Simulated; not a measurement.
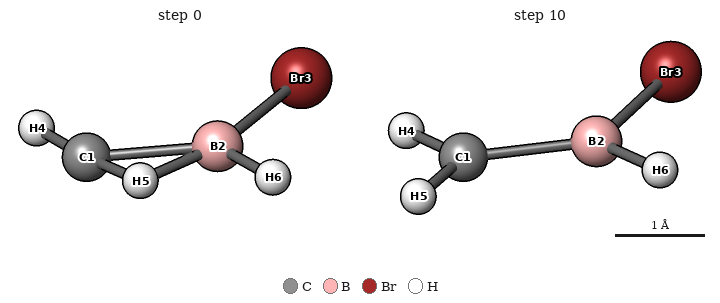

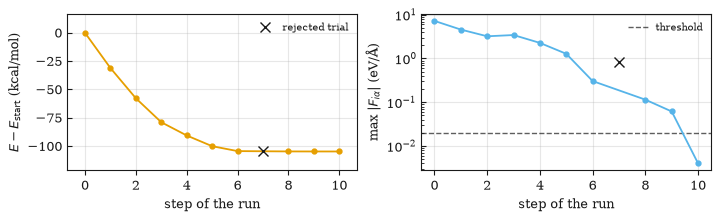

First and last geometry of a relaxation of CH$_{3}$BBr (multiplicity 2), with the history of the run. A ball-and-stick model, seen from a free direction.

The run was meant to prepare an end point of a later path (hydrogen shift) calculation, from a guessed geometry; whether the relaxed structure still is that end point isn't judged here.

Level of theory: UKS BHLYP/def2-SVP.

The input:
```yaml
crystal:
  periodic: [false, false, false]
  atoms:
    - { symbol: C, position_ang: [-0.43805, -0.12103, -0.67871] }
    - { symbol: B, position_ang: [0.51992, 0.00091, 0.45758] }
    - { symbol: Br, position_ang: [-0.06107, 0.86647, 2.04448] }
    - { symbol: H, position_ang: [-1.45025, 0.25516, -0.64663] }
    - { symbol: H, position_ang: [0.52242, -0.46216, -0.61688] }
    - { symbol: H, position_ang: [1.61838, -0.40376, 0.43724] }
magnetization:
  spin_polarized: true
  initial_magnetization: 1
basis:
  gaussian: { orbitals: def2-SVP }
hamiltonian:
  xc: { name: BHLYP }
relax:
  f_tol: 0.02
  max_steps: 50
```

Run as
```bash
dft run input.yaml --threads 2 --pin off --max-ram 3072MiB --backend cpu --events-out ev --progress --plain --runs-dir out
```

**Read the history and describe the run.**

It converged. The atom that moves furthest after the best rigid fit is H5 (0.96 Å). Largest moves by element: H 0.96 Å, B 0.23 Å, C 0.20 Å, Br 0.19 Å. Some distances before and after: B2–H5 1.170 → 2.286 Å, C1–H5 1.021 → 1.087 Å, C1–B2 1.491 → 1.518 Å, B2–H6 1.171 → 1.193 Å. Bonds break: B2–H5 (1.17 → 2.29 Å). Among the angles between lasting bonds that change: B2–C1–H5 51.5° → 121.8°, H4–C1–H5 174.8° → 115.2°. Over 9 accepted moves (10 points after the start) the energy falls by 104.7 kcal/mol. The largest force component goes from 7.2 to 0.004 eV/Å. The line search rejected the trial step at point 7 of the run, counted from 0.

```
step  E − E(0), kcal/mol  largest force component, eV/Å      note
   0                0.00                         7.2267          
   1              -31.08                         4.5812          
   2              -57.74                         3.2179          
   3              -78.90                         3.4361          
   4              -90.58                         2.2718          
   5             -100.03                         1.2799          
   6             -104.36                         0.3052          
   7             -104.04                         0.8160  rejected
   8             -104.65                         0.1147          
   9             -104.68                         0.0616          
  10             -104.69                         0.0040
```

Run time: the BHLYP/def2-SVP relaxation behind this (6 atoms in its input) took 21 s (wall time) on 2 threads of Intel Xeon 6975P-C (Granite Rapids), with a peak memory of 0.25 GiB. The host was shared with other jobs. The program was a development build.
